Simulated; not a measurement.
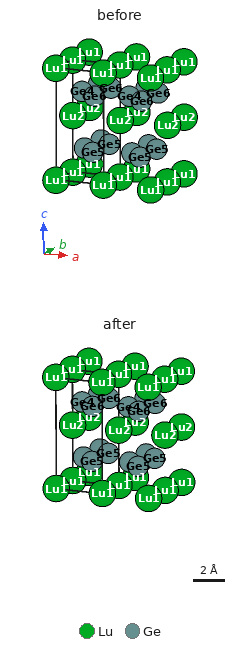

The structure of solid LuGe2 (a generated structure, set up in P1) (coarse preliminary run) before (top) and after (bottom) a relaxation, at one scale.

The picture is a spheres-only view of the cell of the calculation, repeated 2 × 2 × 1 with one cell outlined, seen slightly off an axis.

The calculation used DFT PBE, scalar-relativistic, plane waves, PAW.

The input:
```yaml
crystal:
  lattice:
    - [4.4502173073, -0.064699453, 0.0362745039]
    - [-2.2811400235, 3.9226252523, -0.0102863054]
    - [0.06158721, 0.015391482, 7.4881821504]
  atoms:
    - { symbol: Lu, position: [-0.0046820688, -0.0066702785, -0.0044000038] }
    - { symbol: Lu, position: [0.0035006889, -0.0128782932, 0.5015988852] }
    - { symbol: Ge, position: [0.3505861169, 0.6968879791, 0.2478990577] }
    - { symbol: Ge, position: [0.3144637798, 0.6569329717, 0.7552787705] }
    - { symbol: Ge, position: [0.6559764852, 0.3178009517, 0.2497550834] }
    - { symbol: Ge, position: [0.6801549979, 0.3479266692, 0.7498682068] }
basis:
  ecutwfc: 420
kpoints:
  mp_grid: { grid: [6, 6, 4] }
hamiltonian:
  xc: pbe
scf:
  occupations: { method: gaussian, width: 0.2 }
  lower_state_search: "off"
output:
  forces: true
  stress: true
  eigenvalues: true
relax:
  adjacent_minimum: "off"
  f_tol: 0.025
  max_steps: 60
  cell: { stress_tol: 0.25 }
```

Launched with:
```bash
dft run input.yaml --threads 1 --pin off --max-ram 2048MiB --backend cpu --events-out ev --progress --plain --runs-dir out
```

**What changed between the two?**

The run was cut off at its time limit before the relaxation converged, so the last structure is only a point on the way. The energy falls by 24.1 meV per atom in 1 geometry step. Largest force component: 0.9 eV/Å at the start, 0.39 eV/Å at the end. The pressure goes from −0.89 to 0.65 GPa. The atom that moves furthest relative to the cell is Ge4 (0.080 Å roughly along [2 0 −1]). By element the largest moves are Ge 0.080 Å, Lu 0.055 Å. The drawn cell changes as follows: a 4.451 → 4.381 Å (−1.6 %), b 4.538 → 4.522 Å (−0.4 %), c 7.488 → 7.434 Å (−0.7 %), β 89.1° → 89.3°, γ 121.0° → 121.6°; the volume changes by −3.2 %. Near-neighbour distances that change, for instance: Lu2–Ge4 3.219 → 3.094 Å, Lu2–Ge3 3.347 → 3.230 Å, Lu1–Ge3 3.332 → 3.218 Å, Lu2–Ge6 3.206 → 3.107 Å. The space group stays P1 (No. 1).

Time and hardware: the PBE cell relaxation behind this (6 atoms in its input) was stopped at its time limit after 5 min of wall time on one thread of Intel Xeon Platinum 8259CL (Skylake/Cascade Lake), with a peak memory of 0.76 GiB. The host was shared with other jobs. The program was a development build.
